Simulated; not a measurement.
# Barriers and T(E) in Si/CaF2/CoSi2, part 2 of 6

Aim: where the metal's Fermi level sits in the semiconductor's gap in Si/CaF2/CoSi2, and what the stack passes. The semiconductor is Si diamond(111), undoped, with its far face capped by hydrogen, and the metal is CoSi2 fluorite(111), with CaF2 fluorite(111) between them (whole trilayers). After relaxation the nearest pair at the metal is Si–F at 3.82 Å, at a slant, too long for a bond. The common net has a side of 3.882 Å, which strains the semiconductor by +0.4 %, the layer between by -0.4 % and the metal by +2.4 %, against typed lattice constants near PBE's. The first steps treat the bulk crystals alone.

PBE DFT, plane waves, PAW files (the session's first sound run).

So far: The starting structure; Layer spacing of the electrode, 6 atoms, electrode Si diamond(111).

## 3. The strained electrode, 9 atoms, electrode CoSi2 fluorite(111)

System of this step: CoSi2. Symmetry: R-3m, No. 166, trigonal system. The conventional cell has a = 3.882 Å, b = 3.882 Å, c = 9.126 Å, α = 90.00°, β = 90.00°, γ = 120.00°. Nearest to Si lie 4 Co at 2.28 to 2.37 Å. Nearest to Co lie 8 Si at 2.28 to 2.37 Å. Farther neighbours are not listed.

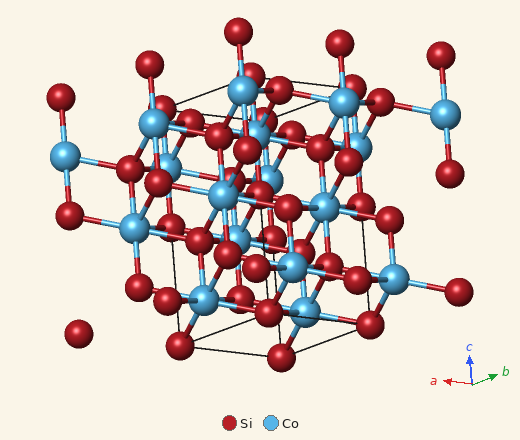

The cell of this step (silicon red, cobalt blue). Bonds to atoms that aren't drawn are left out. 2×2×1 cells are drawn. Some periodic images of atoms are drawn too.

The electrode is held to the junction's net and relaxed along the normal; its spacing is used for the ideal lead layers.

The input, input.yaml:

```yaml
crystal:
  lattice:
    - [3.882, 0.0, 0.0]
    - [-1.941, 3.3619106175, 0.0]
    - [0.0, 0.0, 9.1262035315]
  atoms:
    - { symbol: Si, position: [0.0, 0.0, 0.0] }
    - { symbol: Co, position: [0.3333333333, 0.6666666667, 0.0833333333] }
    - { symbol: Si, position: [0.6666666667, 0.3333333333, 0.1666666667] }
    - { symbol: Si, position: [0.3333333333, 0.6666666667, 0.3333333333] }
    - { symbol: Co, position: [0.6666666667, 0.3333333333, 0.4166666667] }
    - { symbol: Si, position: [0.0, 0.0, 0.5] }
    - { symbol: Si, position: [0.6666666667, 0.3333333333, 0.6666666667] }
    - { symbol: Co, position: [0.0, 0.0, 0.75] }
    - { symbol: Si, position: [0.3333333333, 0.6666666667, 0.8333333333] }
kpoints:
  mp_grid: { grid: [12, 12, 3] }
scf:
  occupations: { method: fermi_dirac, width: 0.1 }
  max_iter: 150
hamiltonian:
  xc: pbe
relax:
  f_tol: 0.01
  max_steps: 40
  cell: { fix: [a, b, angles] }
```

Command:

```sh
> dft run input.yaml --threads 8 --pin off --max-ram 24576MiB --backend cpu --events-out ev --progress --plain --runs-dir out
```

Numbers of over 12 decimals in the logs are rounded to 6 here.

The log of the run:

```text
[...]
Crystal: 9 atoms, lattice volume = 119.106 Å³
Basis set: ecut = 420 eV, 2359 PW (Γ), exchange–correlation on 54×54×128 points (8 copies of the dense FFT grid, shifted against one another)
Bands: 47, of which v1, the nominal top of the filled ones, is band 38 counted from 1 (37 counted from 0)
Symmetry: 36 space group operations
[...]
k-points: 50 of 432
[...]
SCF iter   1: F=—  HF=-19197.420016 eV  |F-HF|=—  |Δ(HF+E_count)|=         —  Δρ=3.60e-3  dr2=1.63e-2  ethr=1.77e-3  ⟨swp⟩=7.5  Hψ=9846  notcnv=0  defer=11
[...]
SCF iter   8: F=-19197.420877 eV  HF=-19197.420877 eV  |F-HF|=2.30e-8  |Δ(HF+E_count)|=   1.17e-7  Δρ=7.21e-6  dr2=3.64e-8  ethr=1.33e-10  ⟨swp⟩=3.9  Hψ=9845  notcnv=0
SCF 1 converged in 8 iterations: F = -19197.420877 eV  dr2 = 3.64e-8
[...]
relax step   1: F+E_penalty+E_count = -19197.42087650 eV  Δ(F+E_penalty+E_count) = +0.000e0 eV  max|allowed force component| = 4.016e-1 eV/Å  Δτ_max = 0.0000 Å  P = -4.749 GPa  Ω = 119.106 Å³  fix = [a, b, alpha, beta, gamma]  reactions: a -8.830, b -8.830 GPa  (8 SCF iters, dr2 threshold 1.00e-7 eV, accepted)
Crystal: 9 atoms, lattice volume = 119.202 Å³
[...]
SCF iter   6: F=-19197.447158 eV  HF=-19197.447158 eV  |F-HF|=2.18e-9  |Δ(HF+E_count)|=   2.79e-9  Δρ=2.27e-6  dr2=7.63e-9  ethr=8.32e-11  ⟨swp⟩=1.4  Hψ=7096  notcnv=0
SCF 2 converged in 6 iterations: F = -19197.447158 eV  dr2 = 7.63e-9
relax step   2: F+E_penalty+E_count = -19197.44715796 eV  Δ(F+E_penalty+E_count) = -2.628e-2 eV  max|allowed force component| = 2.430e-1 eV/Å  Δτ_max = 0.0128 Å  P = -5.022 GPa  Ω = 119.202 Å³  energy of the carried Pulay correction = -4.083e-5 eV  fix = [a, b, alpha, beta, gamma]  reactions: a -8.493, b -8.493 GPa  (6 SCF iters, dr2 threshold 9.00e-7 eV, accepted)
Crystal: 9 atoms, lattice volume = 119.159 Å³
[...]
SCF iter   6: F=-19197.462699 eV  HF=-19197.462699 eV  |F-HF|=1.19e-9  |Δ(HF+E_count)|=   1.09e-8  Δρ=2.71e-6  dr2=7.86e-9  ethr=8.71e-11  ⟨swp⟩=1.9  Hψ=7121  notcnv=0
SCF 3 converged in 6 iterations: F = -19197.462699 eV  dr2 = 7.86e-9
relax step   3: F+E_penalty+E_count = -19197.46269917 eV  Δ(F+E_penalty+E_count) = -1.554e-2 eV  max|allowed force component| = 6.298e-3 eV/Å  Δτ_max = 0.0213 Å  P = -5.079 GPa  Ω = 119.159 Å³  energy of the carried Pulay correction = -2.243e-5 eV  fix = [a, b, alpha, beta, gamma]  reactions: a -7.781, b -7.781 GPa  (6 SCF iters, dr2 threshold 9.00e-7 eV, accepted)
[...]
relax step   4: F+E_penalty+E_count = -19197.46276361 eV  Δ(F+E_penalty+E_count) = -6.444e-5 eV  max|allowed force component| = 3.054e-4 eV/Å  Δτ_max = 0.0001 Å  P = -5.196 GPa  Ω = 119.246 Å³  energy of the carried Pulay correction = -5.936e-5 eV  fix = [a, b, alpha, beta, gamma]  reactions: a -7.821, b -7.821 GPa  (6 SCF iters, dr2 threshold 2.64e-7 eV, accepted)
[...]
relax step   5: F+E_penalty+E_count = -19197.46275795 eV  Δ(F+E_penalty+E_count) = +5.663e-6 eV  max|allowed force component| = 1.119e-4 eV/Å  Δτ_max = 0.0001 Å  P = -5.224 GPa  Ω = 119.267 Å³  energy of the carried Pulay correction = -6.806e-5 eV  fix = [a, b, alpha, beta, gamma]  reactions: a -7.834, b -7.834 GPa  (6 SCF iters, dr2 threshold 6.93e-9 eV, accepted)
[...]
SCF iter   1: F=—  HF=-19197.462856 eV  |F-HF|=—  |Δ(HF+E_count)|=         —  Δρ=3.57e-6  dr2=3.99e-9  ethr=4.83e-6  ⟨swp⟩=2.8  Hψ=14405  notcnv=0
eigensolver tolerance schedule: the retry pair's looser diagonalisation over-reported the residual by 908144.45 of it (diagonalisation noise at an unbounded share of the residual, at the tolerance the schedule requests for it); recorded, not acted on — ethr = c·dr2/N_el stays at c = 1.0e-1
SCF iter   2: F=—  HF=-19197.462823 eV  |F-HF|=—  |Δ(HF+E_count)|=   3.21e-5  Δρ=4.69e-6  dr2=8.08e-9  ethr=5.31e-12  ⟨swp⟩=4.1  Hψ=7273  notcnv=0
[...]
SCF iter   8: F=-19197.462823 eV  HF=-19197.462823 eV  |F-HF|=0.00e0  |Δ(HF+E_count)|=  7.28e-12  Δρ=6.53e-9  dr2=2.83e-14  ethr=1.00e-12  ⟨swp⟩=1.0  Hψ=4903  notcnv=0
SCF 6 converged in 8 iterations: F = -19197.462823 eV  dr2 = 2.83e-14
relax step   6: F+E_penalty+E_count = -19197.46282347 eV  Δ(F+E_penalty+E_count) = -6.552e-5 eV  max|allowed force component| = 1.058e-4 eV/Å  Δτ_max = 0.0000 Å  P = -5.223 GPa  Ω = 119.267 Å³  fix = [a, b, alpha, beta, gamma]  reactions: a -7.834, b -7.834 GPa  stress off target by 7.72e-4 GPa on what of the cell is left free  SCF on the basis re-selected at this cell (its energy is not comparable with the rows above)  (8 SCF iters)
[...]
SCF converged after 8 iterations
Free energy (F): -19197.462823 eV
[...]
Internal energy: -19197.358782 eV  (E = F + TS)
E sigma→0 (E₀):  -19197.410803 eV
Entropy (-TS):   -0.104042 eV (-11.560 meV/atom)
Fermi energy:    12.331053 eV
[...]
--- Forces (eV/Å), atoms counted from 1 ---
  atom   1  Si    -0.00000000    -0.00000000     0.00010582
  atom   2  Co    -0.00000000     0.00000000     0.00000000
  atom   3  Si    -0.00000000     0.00000000    -0.00010582
  atom   4  Si    -0.00000000    -0.00000000     0.00010582
  atom   5  Co     0.00000000     0.00000000     0.00000000
  atom   6  Si     0.00000000     0.00000000    -0.00010582
  atom   7  Si    -0.00000000    -0.00000000     0.00010582
  atom   8  Co    -0.00000000    -0.00000000     0.00000000
  atom   9  Si     0.00000000     0.00000000    -0.00010582
  max |Σ_I F_I| component: 2.47e-17 eV/Å
--- Stress (GPa, compression-positive) ---
       -7.834366      -0.000000       0.000000
       -0.000000      -7.834366      -0.000000
        0.000000      -0.000000      -0.000772
  P = ⅓ Tr σ = -5.2232 GPa (-52.232 kbar)
--- Relaxed structure (5 steps of the walk, 5 accepted, 1 SCFs on fresh bases) ---
[...]
cell:  # Å, volume = 119.2668 Å³
    - [3.882000, 0, 0]
    - [-1.941000, 3.361911, 0]
    - [0, 0, 9.138562]
  atoms:
    - { symbol: Si, position: [6.455125731600787e-19, 0, 0.00370981] }
    - { symbol: Co, position: [0.333333, 0.666667, 0.083333] }
    - { symbol: Si, position: [0.666667, 0.333333, 0.162957] }
    - { symbol: Si, position: [0.333333, 0.666667, 0.337043] }
    - { symbol: Co, position: [0.666667, 0.333333, 0.416667] }
    - { symbol: Si, position: [-6.455125731600788e-19, 0, 0.496290] }
    - { symbol: Si, position: [0.666667, 0.333333, 0.670376] }
    - { symbol: Co, position: [0, 0, 0.75] }
    - { symbol: Si, position: [0.333333, 0.666667, 0.829624] }
```

Wall time 12 s (8 threads of Arm Neoverse V2, shared host); peak memory 0.73 GiB.

This run has no spin polarisation, although Co can carry a moment.

The steps of the relaxation:

| step | energy less that of the first step (eV) | largest force component (eV/Å) | pressure (GPa) | volume (Å³) |
| --- | --- | --- | --- | --- |
| 1 | 0.0000 | 0.4016 | -4.75 | 119.11 |
| 2 | -0.0263 | 0.2430 | -5.02 | 119.20 |
| 3 | -0.0418 | 0.0063 | -5.08 | 119.16 |
| 4 | -0.0419 | 0.0003 | -5.20 | 119.25 |
| 5 | -0.0419 | 0.0001 | -5.22 | 119.27 |
| 6* | -0.0419 | 0.0001 | -5.22 | 119.27 |

Relaxation steps marked * repeat the geometry before them on a plane-wave basis chosen anew for their cell, so energy and pressure can jump there.

The run keeps the 36 symmetry operations that it works with, so distortions that break them were not tested.

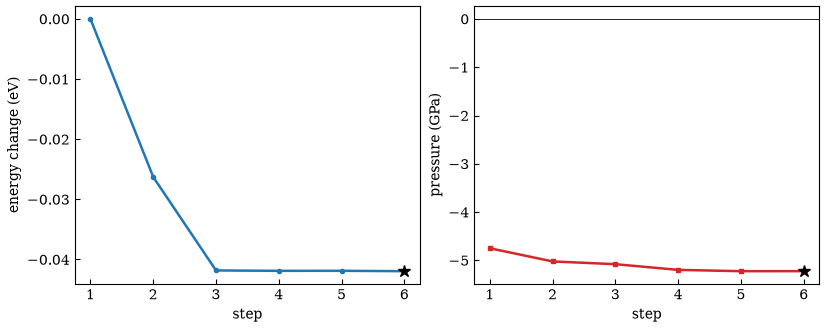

Energy and pressure along the relaxation. Stars mark steps on a basis chosen anew.

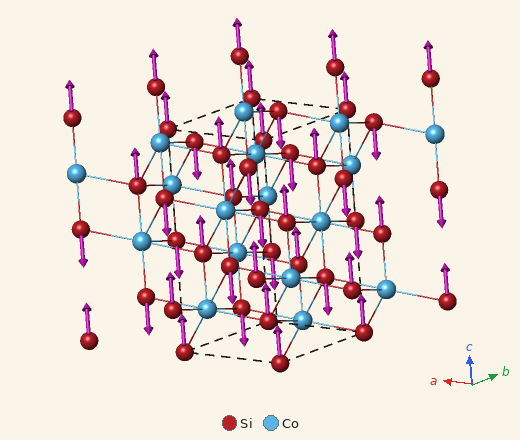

Displacements in the relaxation, exaggerated, measured against the changing cell; the longest in the cell stands for 0.03 Å. Bonds to atoms that aren't drawn are left out. 2×2×1 cells are drawn. Some periodic images of atoms are drawn too.

| conventional cell, symmetrised | before | after | change |
| --- | --- | --- | --- |
| a (Å) | 3.882 | 3.882 | +0.0 % |
| b (Å) | 3.882 | 3.882 | +0.0 % |
| c (Å) | 9.126 | 9.139 | +0.1 % |
| volume (Å³/atom) | 13.23 | 13.25 | +0.1 % |

The atoms that moved most (Å, as changes of fractional coordinates times the final cell):

| atom | dx | dy | dz | length |
| --- | --- | --- | --- | --- |
| Si4 | 0.000 | 0.000 | 0.034 | 0.034 |
| Si7 | 0.000 | 0.000 | 0.034 | 0.034 |
| Si1 | 0.000 | 0.000 | 0.034 | 0.034 |
| Si3 | 0.000 | 0.000 | -0.034 | 0.034 |
| Si6 | 0.000 | 0.000 | -0.034 | 0.034 |
| Si9 | 0.000 | 0.000 | -0.034 | 0.034 |

The relaxed structure:

```cif
data_structure
_symmetry_space_group_name_H-M 'P 1'
_symmetry_Int_Tables_number 1
_cell_length_a 3.8820
_cell_length_b 3.8820
_cell_length_c 9.1386
_cell_angle_alpha 90.000
_cell_angle_beta 90.000
_cell_angle_gamma 120.000
_cell_volume 119.27
loop_
_atom_site_label
_atom_site_type_symbol
_atom_site_fract_x
_atom_site_fract_y
_atom_site_fract_z
_atom_site_occupancy
Si1 Si 0.00000 0.00000 0.00371 1
Co2 Co 0.33333 0.66667 0.08333 1
Si3 Si 0.66667 0.33333 0.16296 1
Si4 Si 0.33333 0.66667 0.33704 1
Co5 Co 0.66667 0.33333 0.41667 1
Si6 Si 0.00000 0.00000 0.49629 1
Si7 Si 0.66667 0.33333 0.67038 1
Co8 Co 0.00000 0.00000 0.75000 1
Si9 Si 0.33333 0.66667 0.82962 1
```

Numbers from this step:

```yaml
free_energy: -19197.4628 eV
fermi_energy: 12.33 eV
pressure: -5.223 GPa
```

The relaxation ends with a largest force component of 1.1e-4 eV/Å.

(Part 2 of 6 ends here.)

[Logs are printed without paths, hosts, clocks, repeated set-up lines and the standing remarks that a program may print on its own settings, such as how far it seeks lower states.]

[Hosts, paths, dates, database ids (printed as entryN), source tags and the programs' standing remarks are cut or masked in the printed files.]
